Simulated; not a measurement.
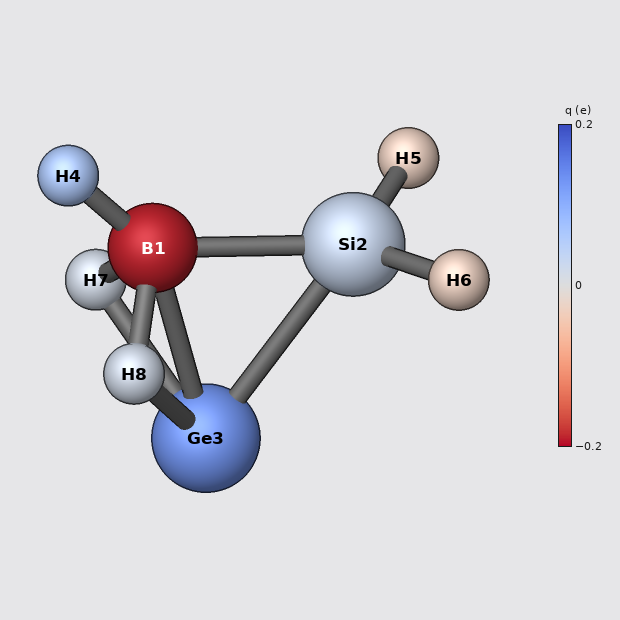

Atoms are coloured by their Mulliken charges. Computed geometry: PBE-D4/def2-SVP optimisation. No frequency run is at hand to confirm it as a minimum. Properties computed with RKS PBE-D4/def2-SVP.

Give the Mulliken charges atom by atom.

| atom | value (e) |
| --- | --- |
| B1 | −0.19 |
| Si2 | 0.03 |
| Ge3 | 0.12 |
| H4 | 0.06 |
| H5 | −0.03 |
| H6 | −0.03 |
| H7 | 0.02 |
| H8 | 0.02 |

Mulliken values depend strongly on the basis set and can even reverse the polarity of a bond.

The run behind this (8 atoms in its input) took 29 s of wall time on 2 threads of Arm Neoverse V1. The host was shared with other jobs. The program was a development build.
